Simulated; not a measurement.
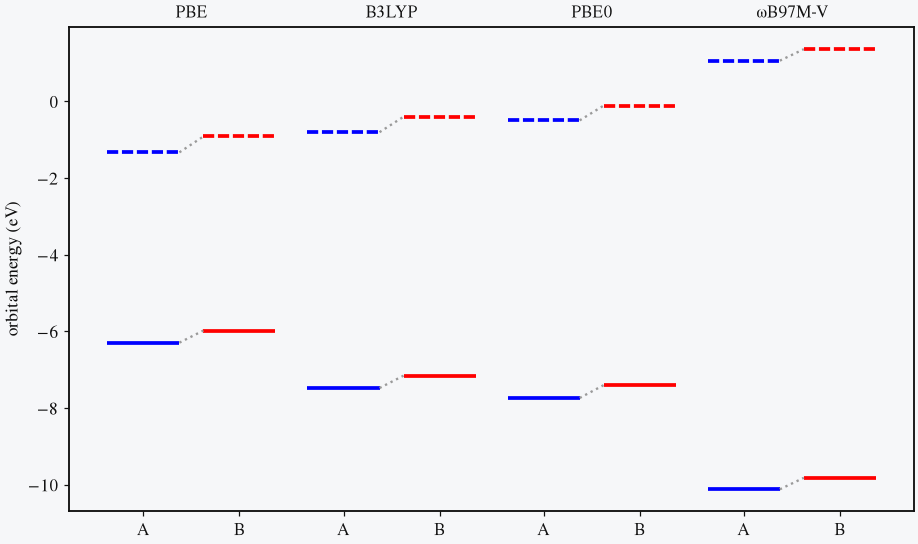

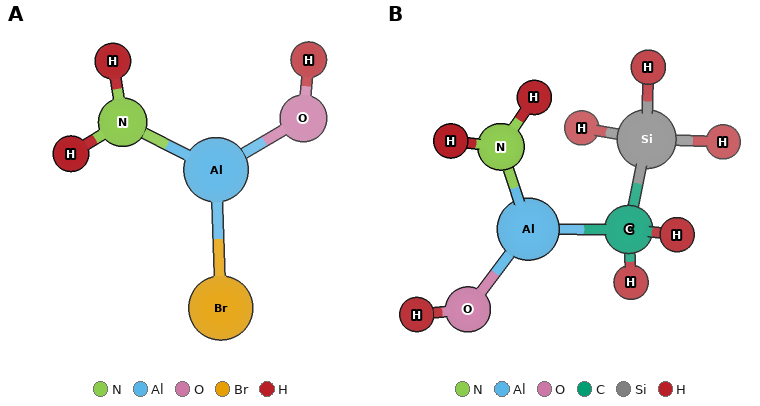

One change: A, AlNH₃OBr (SMILES [NH2][Al]([OH])[Br]), becomes B, CH₈AlNOSi (SMILES [NH2][Al]([OH])[CH2][SiH3]). Br on Al is replaced by CH₅Si (bound through C). HOMO (solid) and LUMO (dashed) computed in def2-TZVPP at PBE0-D4/def2-TZVP geometries, both minima by their frequencies, gas phase. Empty levels above zero depend strongly on the basis.

What does the change do to HOMO and LUMO?

PBE: the HOMO rises by 0.32 eV, the LUMO rises by 0.41 eV, and the separation goes from 4.96 to 5.06 eV. B3LYP: the HOMO rises by 0.32 eV, the LUMO rises by 0.40 eV, and the separation goes from 6.67 to 6.75 eV. PBE0: the HOMO rises by 0.34 eV, the LUMO rises by 0.39 eV, and the separation goes from 7.24 to 7.29 eV. ωB97M-V: the HOMO rises by 0.30 eV, the LUMO rises by 0.30 eV, and the separation goes from 11.18 to 11.18 eV.

Do the functionals agree on the effect?

They agree on the direction for both levels; the HOMO shift lies between 0.30 and 0.34 eV and the LUMO shift between 0.30 and 0.41 eV, while the separations themselves differ by up to 6.2 eV between functionals.

Known limits of this run: one conformer of each flexible molecule.
